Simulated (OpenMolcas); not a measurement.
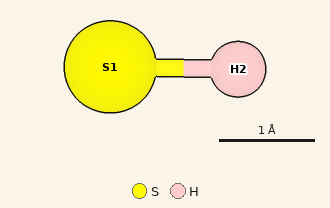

*The input geometry (ball-and-stick view, seen at a tilt; atoms are numbered from 1 in the order of the input).*

Bond lengths as drawn: H–S 1.35 Å.

HS: spin-orbit calculation (part 1 of 4)

The run: spin-orbit calculation of HS, multiplicity 2. Method and program: CASPT2/ANO-XS-VDZP, DKH2 (OpenMolcas 26.06).

The geometry comes from this level: PBE0-D4/def2-TZVP.

What the program printed
```
--- Start Module: gateway ---

                                              &GATEWAY

                       available to each process: 1.9 GB of memory, 1 thread

++    Symmetry information:
      ---------------------

                    Character Table for C1

                             E
                    a        1  x, y, xy, Rz, z, xz, Ry, yz, Rx, I
--

++    Basis set information:
      ----------------------

      Basis set label: S.ANO-XS...4S3P1D.

      Electronic valence basis set:
      ------------------
      Associated Effective Charge  16.000000 au
      Associated Actual Charge     16.000000 au
      Nuclear Model: Finite nucleus - Gaussian distribution
        Gaussian exponent, Xi/bohr**(-2):  4.04080E+08

      Shell  nPrim  nBasis  Cartesian Spherical Contaminant
         s      11       4        X
         p       7       3        X
         d       1       1                 X

      Basis set label: H.ANO-XS...2S1P.

      Electronic valence basis set:
      ------------------
      Associated Effective Charge   1.000000 au
      Associated Actual Charge      1.000000 au
      Nuclear Model: Finite nucleus - Gaussian distribution
        Gaussian exponent, Xi/bohr**(-2):  2.12482E+09

      Shell  nPrim  nBasis  Cartesian Spherical Contaminant
         s       4       2        X
         p       1       1        X
--

++    Molecular structure info:
      -------------------------

                    ************************************************
                    **** Cartesian Coordinates / bohr, angstrom ****
                    ************************************************

     Center  Label                x              y              z                     x              y              z
        1      S1               1.085761      -0.354909       0.558338              0.574560      -0.187810       0.295460
        2      H2              -1.085761       0.354909      -0.558338             -0.574560       0.187810      -0.295460
--

            Nuclear Potential Energy              6.29203944 au

--- Stop Module: gateway /rc=_RC_ALL_IS_WELL_ ---

--- Start Module: seward ---

                                              &SEWARD

                       available to each process: 1.9 GB of memory, 1 thread

               SEWARD will generate:
                  Multipole Moment integrals up to order  2
                  Kinetic Energy integrals
                  Nuclear Attraction integrals (finite nuclei - Gaussian type)
                  One-Electron Hamiltonian integrals
                  Velocity integrals
                  Relativistic Douglas-Kroll-Hess integrals:
                    - Parametrization         : EXP
                    - DKH order of Hamiltonian: 2
                    - DKH order of Properties : 0
                         - multipole moment operators
                         - electric potential operators
                         - contact operators
                  Orbital angular momentum around (  0.0000   0.0000   0.0000 )
                  Velocity quadrupole around (  1.0194  -0.3332   0.5242 )
                  Atomic mean-field integrals
                  Two-Electron Repulsion integrals

                   Integrals are discarded if absolute value <: 1.00E-14
                   Integral cutoff threshold is set to       <: 1.00E-16

            Nuclear Potential Energy              6.29203944 au

      Basis set specifications :
      Symmetry species         a
      Basis functions           23

--- Stop Module: seward /rc=_RC_ALL_IS_WELL_ ---

--- Start Module: rasscf ---

                                              &RASSCF

                       available to each process: 1.9 GB of memory, 1 thread

      Header of the ONEINT file:
      --------------------------

      OrdInt status: non-squared

      Cartesian coordinates in angstrom:
      -----------------------------------------------------
      No.  Label        X            Y            Z
      -----------------------------------------------------
       1   S1         0.57456000  -0.18781000   0.29546000
       2   H2        -0.57456000   0.18781000  -0.29546000
      -----------------------------------------------------
      Nuclear repulsion energy =    6.29203944

++    Wave function specifications:
      -----------------------------

      Number of closed shell electrons          10
      Number of electrons in active shells       7
      Max number of holes in RAS1 space          0
      Max nr of electrons in RAS3 space          0
      Number of inactive orbitals                5
      Number of active orbitals                  7
      Number of secondary orbitals              11
      Spin quantum number                      0.5
      State symmetry                             1
--

++    Orbital specifications:
      -----------------------

      Symmetry species                           1
                                                 a
      Frozen orbitals                            0
      Inactive orbitals                          5
      Active orbitals                            7
      RAS1 orbitals                              0
      RAS2 orbitals                              7
      RAS3 orbitals                              0
      Secondary orbitals                        11
      Deleted orbitals                           0
      Number of basis functions                 23
--

++    CI expansion specifications:
      ----------------------------

      Number of CSFs                           784
      Number of determinants                  1225
      Number of root(s) required                 1
      Root chosen for geometry opt.              1
      CI root used                               1

      highest root included in the CI            1
      max. size of the explicit Hamiltonian    200
--

++    Optimization specifications:
      ----------------------------

      RASSCF algorithm: Conventional
      Maximum number of macro iterations       200
      Maximum number of SX iterations          100
      Threshold for RASSCF energy            1.000E-08
      Threshold for max MO rotation          1.000E-01
      Threshold for max BLB element          1.000E-04
      Level shift parameter                  5.000E-01
      Make Quasi-Newton update
--

      The MO-coefficients are taken from the file:
      step2.RasOrb
      Title: RASSCF average (pseudo-natural) orbitals

      Total molecular charge    0.00

      ************************************************************************************************************************
      *                                            Wave function control section                                             *
      ************************************************************************************************************************

                                         RASSCF iterations: Energy and convergence statistics
                                         ----------------------------------------------------

          iter iter root      energy       change     param      element    value   shift minimum  type update hh:mm:ss
 Nr of preliminary CI iterations:   3
        1   1    4    1  -399.18565637    0.00E+00   3.60E-04    2  12 1 -2.36E-05   0.00   0.00    SX    NO    0:00:00
        2   1    4    1  -399.18565639   -1.43E-08*  1.53E-04    8  18 1  3.84E-06   0.00   0.00    SX    NO    0:00:00
        3   1    4    1  -399.18565639   -2.13E-09  -7.14E-05    7  14 1 -2.00E-06   0.00   0.00    SX    NO    0:00:00
        4   4    4    1  -399.18565747   -1.08E-06*  2.18E-04    2  12 1  2.32E-05   0.00   0.00    SX    NO    0:00:00
        5   2    4    1  -399.18565748   -8.01E-09   2.80E-04    7  14 1 -3.82E-06   0.00   1.69    QN   YES    0:00:00
      Convergence after  5 iterations
        6   2    4    1  -399.18565748   -2.87E-09   2.80E-04    7  13 1  4.33E-06   0.00   1.69    QN   YES    0:00:00

      ************************************************************************************************************************
                                                      Wave function printout:
                       occupation of active orbitals, and spin coupling of open shells (u,d: Spin up or down)
      ************************************************************************************************************************

      Note: transformation to natural orbitals
      has been made, which may change the order of the CSFs.

      printout of CI-coefficients larger than  0.05 for root  1
      energy=    -399.185657
      conf/sym  1111111     Coeff  Weight
             1  222u000   0.98473 0.96969
            16  u22d00u  -0.05622 0.00316
           107  202u200   0.11166 0.01247

      Natural orbitals and occupation numbers for root  1
      sym 1:   1.987297   1.969569   1.990212   1.000000   0.034099   0.006938   0.011885

      ************************************************************************************************************************
      *                                                    Final results                                                     *
      ************************************************************************************************************************

++    Final optimization conditions:
      ------------------------------

      Average CI energy                            -399.18565748
      RASSCF energy for state  1                   -399.18565748
      Super-CI energy                                -0.00000000
      RASSCF energy change                            0.00000000
      Max change in MO coefficients               3.879E-04
      Max non-diagonal density matrix element     2.798E-04
      Maximum BLB matrix element                  4.333E-06
      (orbital pair   7,  13 in symmetry   1)
      Norm of electronic gradient            1.029E-05
--

      Final state energy(ies):
      ------------------------

::    RASSCF root number  1 Total energy:   -399.18565748

++    Molecular orbitals:
      -------------------

      Pseudonatural active orbitals and approximate occupation numbers

      Molecular orbitals for symmetry species 1: a

      Orbital                 1         2         3         4         5         6         7         8         9        10
      Energy           -92.2607   -9.0224   -6.6534   -6.6533   -6.6455   -0.9231   -0.5380   -0.3848   -0.2108    0.3642
      Occ. No.           2.0000    2.0000    2.0000    2.0000    2.0000    1.9873    1.9696    1.9902    1.0000    0.0341

     1 S1     1s         1.0000   -0.0001   -0.0000    0.0001   -0.0000   -0.0009    0.0042    0.0000    0.0000   -0.0078
     2 S1     2s        -0.0000    0.9994   -0.0000    0.0056   -0.0000    0.0114    0.0431    0.0000    0.0000   -0.0689
     3 S1     3s         0.0002   -0.0193    0.0000   -0.0051   -0.0000    0.9499    0.3024    0.0000   -0.0000   -0.4619
     4 S1     4s        -0.0001   -0.0014   -0.0000    0.0011   -0.0000    0.0004    0.0405    0.0000    0.0000   -0.0270
     5 S1     2px       -0.0000   -0.0047   -0.3547    0.8539    0.3806    0.0092   -0.0164    0.0107    0.0001    0.0320
     6 S1     3px        0.0001   -0.0023   -0.0001   -0.0011   -0.0107    0.0110    0.5546    0.3799   -0.3541    0.7535
     7 S1     4px        0.0001    0.0013    0.0002   -0.0010    0.0002    0.0087   -0.0456    0.0036    0.0057   -0.0893
     8 S1     2py        0.0000    0.0015    0.3053   -0.2791    0.9101   -0.0030    0.0054    0.0256   -0.0001   -0.0105
     9 S1     3py       -0.0000    0.0007    0.0001    0.0004   -0.0256   -0.0036   -0.1813    0.9084    0.3048   -0.2463
    10 S1     4py       -0.0000   -0.0004   -0.0002    0.0003    0.0005   -0.0028    0.0149    0.0086   -0.0049    0.0292
    11 S1     2pz       -0.0000   -0.0024    0.8837    0.4391   -0.1616    0.0047   -0.0084   -0.0045   -0.0002    0.0165
    12 S1     3pz        0.0000   -0.0012    0.0002   -0.0006    0.0045    0.0057    0.2852   -0.1613    0.8823    0.3875
    13 S1     4pz        0.0000    0.0007   -0.0006   -0.0005   -0.0001    0.0045   -0.0234   -0.0015   -0.0142   -0.0459
    14 S1     3d2-      -0.0000   -0.0002   -0.0001    0.0005    0.0002   -0.0076    0.0276   -0.0134   -0.0078   -0.1169
    15 S1     3d1-      -0.0000   -0.0001    0.0000    0.0003    0.0001   -0.0025    0.0159   -0.0089    0.0024   -0.0486
    16 S1     3d0       -0.0000   -0.0000   -0.0002    0.0003   -0.0000   -0.0019    0.0163    0.0024   -0.0146   -0.0440
    17 S1     3d1+       0.0000    0.0003   -0.0002   -0.0008    0.0000    0.0098   -0.0459   -0.0006   -0.0130    0.1668
    18 S1     3d2+       0.0000    0.0003    0.0001   -0.0007    0.0001    0.0099   -0.0384   -0.0115    0.0047    0.1551
    19 H2     1s         0.0002    0.0028    0.0000   -0.0009   -0.0000    0.1252   -0.5115   -0.0000   -0.0000    0.9640
    20 H2     2s         0.0001    0.0021    0.0000   -0.0015    0.0000   -0.0497    0.0616    0.0000   -0.0000   -0.1285
    21 H2     2px       -0.0001   -0.0008    0.0001    0.0011   -0.0002    0.0113   -0.0144    0.0049   -0.0036   -0.0118
    22 H2     2py        0.0000    0.0003   -0.0001   -0.0004   -0.0005   -0.0037    0.0047    0.0116    0.0031    0.0039
    23 H2     2pz       -0.0000   -0.0004   -0.0002    0.0006    0.0001    0.0058   -0.0074   -0.0021    0.0090   -0.0061

      Orbital                11        12
      Energy             1.0017    0.8355
      Occ. No.           0.0069    0.0119

     1 S1     1s         0.0033   -0.0005
     2 S1     2s         0.0310   -0.0042
     3 S1     3s         0.2015   -0.0169
     4 S1     4s        -0.1182   -0.0682
     5 S1     2px       -0.0190    0.0008
     6 S1     3px       -0.2530    0.0026
     7 S1     4px        0.2039    0.0256
     8 S1     2py        0.0062   -0.0003
     9 S1     3py        0.0827   -0.0008
    10 S1     4py       -0.0666   -0.0083
    11 S1     2pz       -0.0098    0.0004
    12 S1     3pz       -0.1301    0.0013
    13 S1     4pz        0.1048    0.0131
    14 S1     3d2-      -0.3921   -0.4617
    15 S1     3d1-      -0.2295    0.4120
    16 S1     3d0       -0.2379    0.6482
    17 S1     3d1+       0.6582   -0.2390
    18 S1     3d2+       0.5469    0.3681
    19 H2     1s        -0.6010    0.0175
    20 H2     2s         0.1899    0.0224
    21 H2     2px        0.0032    0.0047
    22 H2     2py       -0.0010   -0.0015
    23 H2     2pz        0.0016    0.0024
--

      Von Neumann Entropy (Root   1) =  0.71040

      Mulliken population analysis for root number:  1
      -----------------------------------------------

++    Molecular charges:
      ------------------

      Mulliken charges per centre and basis function type
      ---------------------------------------------------

                S1      H2
      1s       2.0000  0.8524
      2s       1.9993 -0.0010
      2px      2.0000  0.0072
      2pz      2.0000  0.0029
      2py      2.0000  0.0037
      3s       1.9296  0.0000
      3px      1.2737  0.0000
      3pz      1.0588  0.0000
      3py      1.8308  0.0000
      4s      -0.0083  0.0000
      3d2+     0.0160  0.0000
      3d1+     0.0200  0.0000
      3d0      0.0074  0.0000
      3d1-     0.0043  0.0000
      3d2-     0.0105  0.0000
      4px     -0.0056  0.0000
      4pz     -0.0013  0.0000
      4py     -0.0004  0.0000
      Total   16.1348  0.8652

      N-E     -0.1348  0.1348

      Total electronic charge=   17.000000

      Total            charge=   -0.000000
--

      Expectation values of various properties for root number:  1
      -----------------------------------------------------------

++    Molecular properties:
      ---------------------

      Charge (e):
                      =   -0.0000
      Dipole Moment (debye):
      Origin of the operator (angstrom)=    0.5394   -0.1763    0.2774
                   X= -8.1751E-01               Y=  2.6723E-01               Z= -4.2040E-01           Total=  9.5733E-01
      Quadrupole Moment (debye*angstrom):
      Origin of the operator (angstrom)=    0.5394   -0.1763    0.2774
                  XX= -1.2485E+01              XY= -1.1375E+00              XZ=  4.5624E-01              YY= -1.4868E+01
                  YZ=  3.1201E-01              ZZ= -1.2568E+01
      In traceless form (debye*angstrom)
                  XX=  1.2325E+00              XY= -1.7062E+00              XZ=  6.8436E-01              YY= -2.3413E+00
                  YZ=  4.6802E-01              ZZ=  1.1088E+00
--

      Mulliken spin population analysis for root number:  1
      ---------------------------------------------------

++    Molecular charges:
      ------------------

      Mulliken spin population per centre and basis function type
      ---------------------------------------------------

                S1      H2
      1s      -0.0000 -0.0279
      2s       0.0000 -0.0012
      2px     -0.0000  0.0004
      2pz     -0.0000  0.0011
      2py     -0.0000  0.0001
      3s       0.0194  0.0000
      3px      0.1342  0.0000
      3pz      0.7735  0.0000
      3py      0.0930  0.0000
      4s       0.0002  0.0000
      3d2+     0.0001  0.0000
      3d1+     0.0024  0.0000
      3d0      0.0028  0.0000
      3d1-     0.0013  0.0000
      3d2-     0.0002  0.0000
      4px      0.0002  0.0000
      4pz      0.0002  0.0000
      4py      0.0000  0.0000
      Total    1.0275 -0.0275

      Total electronic spin=    1.000000
--

      LoProp population analysis for root number:  1
      -----------------------------------------------

++    LoProp analysis:
      ----------------

++    Static properties:
      ------------------

      LoProp Charges per center

                   S1       H2
      Nuclear     16.0000   1.0000
      Electronic -16.0720  -0.9280

      Total       -0.0720   0.0720
--

      Natural Bond Order analysis for root number:  1
```

The OpenMolcas run behind this (2 atoms in its input) took 3.3 s of wall time on one thread of Arm Neoverse V2. Launch command: `pymolcas step15.inp > step15.log`. The host was shared, so the time is rough.
